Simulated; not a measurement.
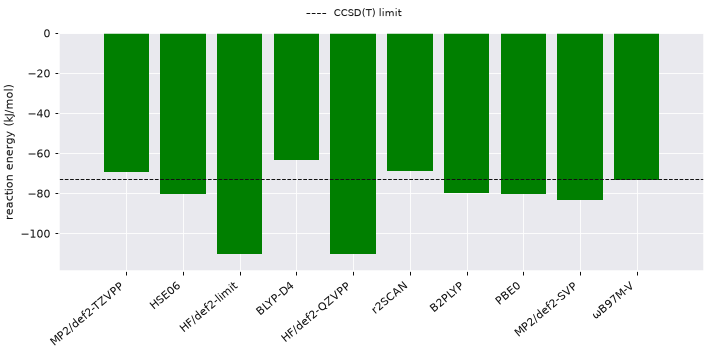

Electronic reaction energy of C₂H₄F₂Se (CC(F)(F)[SeH]) + H₂ ([H][H]) → H₂Se ([SeH2]) + C₂H₄F₂ (CC(F)F) (SMILES in brackets) at several levels (functionals in def2-TZVPP unless a basis is named), isolated molecules at PBE0-D4 triple-zeta geometries, minima by their frequencies, no zero-point or thermal terms. The line is frozen-core CCSD(T) at the basis limit (MP2 extrapolated from triple and quadruple zeta, plus CCSD(T) less MP2 in a smaller set). B2PLYP holds a correlation term that converges slowly with the basis, so part of the distance to the limit is basis error. No dispersion term is added to HSE06, r2SCAN, B2PLYP and PBE0. The distance of MP2/def2-TZVPP and MP2/def2-SVP to the limit includes basis error.

### What range do the values span, the line included?

From −110.2 kJ/mol (HF/def2-limit) to −63.4 kJ/mol (BLYP-D4).

### Give the values.

| level | kJ/mol | less CCSD(T) limit |
| --- | --- | --- |
| MP2/def2-TZVPP | −69.1 | 3.5 |
| HSE06 | −80.2 | −7.5 |
| HF/def2-limit | −110.2 | −37.5 |
| BLYP-D4 | −63.4 | 9.2 |
| HF/def2-QZVPP | −110.1 | −37.5 |
| r2SCAN | −68.7 | 4.0 |
| B2PLYP | −79.7 | −7.1 |
| PBE0 | −80.5 | −7.8 |
| MP2/def2-SVP | −83.2 | −10.5 |
| ωB97M-V | −73.2 | −0.5 |
| CCSD(T) limit | −72.7 | 0.0 |

Known limits of this run: no scalar relativity up to krypton; outer-core shells are correlated without core-valence functions, which makes the correlated values less sure.
